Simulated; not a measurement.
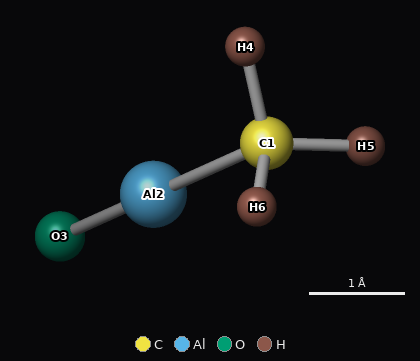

*The structure (ball-and-stick view, seen at a tilt; atoms are numbered from 1 in the order of the input). Sticks mark near contacts.*

Single-point calculation, with input and output: CH3AlO (charge −1)

System: CH3AlO, charge −1, multiplicity 2.
Method: CAM-B3LYP/aug-cc-pVDZ, UKS.

The geometry is that of the parent species in another charge or spin state. The geometry comes from this level: PBE0-D4/def2-TZVP.

The program's output
```
Functional definition: CAM-B3LYP
  name "CAM-B3LYP"
  parameter alpha = 0.19
  parameter beta = 0.46
  parameter omega = 0.33/bohr
  parameter ac = 0.81
  exchange = (1 - alpha - beta)*b88_x + beta*b88_x_sr(omega) + alpha*exact_x + beta*exact_x_lr(omega)
  correlation = (1 - ac)*vwn5_c + ac*lyp_c
1877 factors; integrals over basis functions are off by at most 3.5e-9 eV
545 factors; integrals over basis functions are off by at most 1.6e-9 eV
mean field evaluation 1: about -9723.9360 eV, gradient 3.2e1 eV
mean field evaluation 2: about -9705.9780 eV, gradient 7.3e1 eV
mean field evaluation 4: about -9728.8173 eV, gradient 2.6e0 eV
mean field evaluation 8: about -9728.9197 eV, gradient 2.6e-1 eV
mean field evaluation 16: about -9728.9243 eV, gradient 5.0e-3 eV
mean field evaluation 32: about -9728.9243 eV, gradient 7.5e-7 eV
mean field -9728.92433136 eV, -357.5313746756 hartree, gradient 5.2e-8 eV, S^2 0.752546; 4 other end points of the search recorded, 0 dependent functions left out
reference -9728.92434797 eV, -357.5313752861 hartree; 16, 15 occupied and 84, 85 virtual orbitals, 1877 factors
Total energy: -9728.92434797 eV, -357.5313752861 hartree
```

This output came from the following input.

Input
```yaml
crystal:
  periodic: [false, false, false]
  atoms:
    - {symbol: C, position_ang: [-0.412500, 0.498200, -0.315400]}
    - {symbol: Al, position_ang: [0.696700, -0.841400, 0.532500]}
    - {symbol: O, position_ang: [1.611700, -1.946300, 1.232100]}
    - {symbol: H, position_ang: [0.065200, 1.479100, -0.263900]}
    - {symbol: H, position_ang: [-1.383600, 0.560900, 0.180800]}
    - {symbol: H, position_ang: [-0.577400, 0.249400, -1.366100]}
basis:
  gaussian:
    orbitals: aug-cc-pVDZ
total_charge: -1
magnetization:
  spin_polarized: true
  initial_magnetization: 1
hamiltonian:
  xc: {name: CAM-B3LYP}
accuracy: high
output:
  orbitals: {seedname: orbitals}
```

Launch command:
```bash
dft run molecule.yaml --threads 1 --pin off --max-ram 3480MiB --events-out events.jsonl --progress --plain --runs-dir runs
```

Key numbers

| quantity | value |
| --- | --- |
| outcome | converged |
| total energy | −357.531375 hartree |
| basis functions | 100 |
| ⟨S²⟩ | 0.753 |
| SCF solution under orbital rotations | stable |
| HOMO (either spin) | 0.31 eV |
| LUMO (either spin) | 2.59 eV |
| hardware | 1 thread of Intel Xeon @ 2.50GHz (Skylake/Cascade Lake), 16 GiB of memory available, shared host |
| wall time | 25 s |
| peak memory | 0.48 GiB |
